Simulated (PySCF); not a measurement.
## Atomic calculation, with input and output: Cd²⁺

- system: Cd²⁺, configuration 1s2 2s2 2p6 3s2 3p6 3d10 4s2 4p6 4d9 5p1, multiplicity 3.
- method: unrestricted PBE, x2c-TZVPPall plus 1 even-tempered diffuse shell per l, spin-free X2C-1e, Gaussian nucleus (PySCF)

Input file:
```python
from pyscf import gto, scf, dft, mp, cc
import basis_set_exchange as bse
mol = gto.M(atom="Cd 0 0 0", charge=2, spin=2, symmetry="D2h",
            basis=gto.basis.parse(bse.get_basis("x2c-TZVPPall", elements=["Cd"], fmt="nwchem", augment_diffuse=1)),
            nucmod="G")
mf = dft.UKS(mol, xc="PBE").sfx2c1e()
mf.irrep_nelec = {'Ag': (8, 7), 'B1g': (2, 2), 'B2g': (2, 2), 'B3g': (2, 2), 'B1u': (4, 3), 'B2u': (3, 3), 'B3u': (3, 3)}
mf.kernel()
```

The script is an equivalent of what the driver set up; the driver started from orbitals of its own, so the log can be shorter than this script's would be, and it computed the properties (radii, ⟨L²⟩, response) afterwards. It held the occupations shell by shell, which the script's counts by irreducible representation don't always enforce.

Hardware: 1 CPU thread, shared host.

The program's output (extracts):
```
damping factor = 0
level_shift factor = 0
DIIS = <class 'pyscf.scf.diis.CDIIS'>
diis_start_cycle = 1
diis_space = 10
diis_damp = 0
SCF conv_tol = 1e-09
SCF conv_tol_grad = None
number electrons alpha = 24  beta = 22
XC functionals = PBE
    J. P. Perdew, K. Burke, and M. Ernzerhof.,  Phys. Rev. Lett. 77, 3865 (1996)
    J. P. Perdew, K. Burke, and M. Ernzerhof.,  Phys. Rev. Lett. 78, 1396 (1997)
    J. P. Perdew, K. Burke, and M. Ernzerhof.,  Phys. Rev. Lett. 77, 3865 (1996)
    J. P. Perdew, K. Burke, and M. Ernzerhof.,  Phys. Rev. Lett. 78, 1396 (1997)
cycle= 1 E= -5591.97082932518  delta_E= -0.0167  |g|= 0.0629  |ddm|=  0.2
cycle= 2 E= -5591.97094860752  delta_E= -0.000119  |g|= 0.0346  |ddm|= 0.0269
cycle= 3 E= -5591.97105595455  delta_E= -0.000107  |g|= 0.0111  |ddm|= 0.017
cycle= 4 E= -5591.97107458475  delta_E= -1.86e-05  |g|= 0.000302  |ddm|= 0.00505
cycle= 5 E= -5591.97107460322  delta_E= -1.85e-08  |g|= 1.29e-05  |ddm|= 0.000159
cycle= 6 E= -5591.97107460326  delta_E= -3.18e-11  |g|= 2.34e-06  |ddm|= 8.98e-06
converged SCF energy = -5591.97107460326  <S^2> = 2.0003511  2S+1 = 3.000234
```

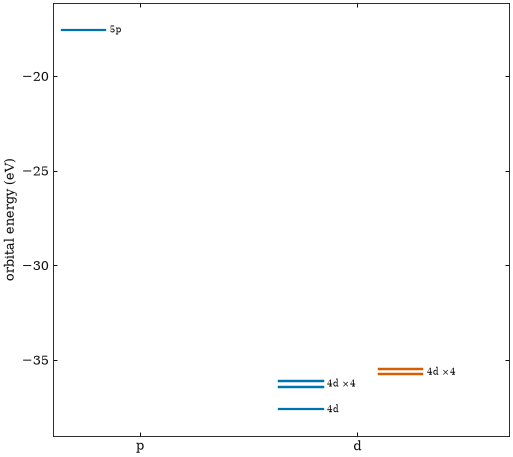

Orbital energies of the mean field, from the top down to −37.6 eV, by angular momentum, α spin at the left of each column and β at the right; ×n counts the orbitals under one label. Empty levels that the record names by l alone aren't drawn. The highest filled orbital is 5p α at −17.6 eV, the lowest empty one d β at −35.1 eV.

Key numbers:

| quantity | value |
| --- | --- |
| outcome | converged |
| total energy | −5591.9711 hartree |
| ⟨S²⟩ | 2.000 |
| ⟨L²⟩ | 8.01 |
| SCF iterations | 6 |
| CPU time | 28 s (integrals apart) |

Remarks:

The driver held the occupations shell by shell, and empty s levels lie below the filled 5p. This is not the ground configuration of the species. ⟨L²⟩ departs from that of the intended term, so the determinant mixes terms. Caveats: unstable response matrix: no polarizability.
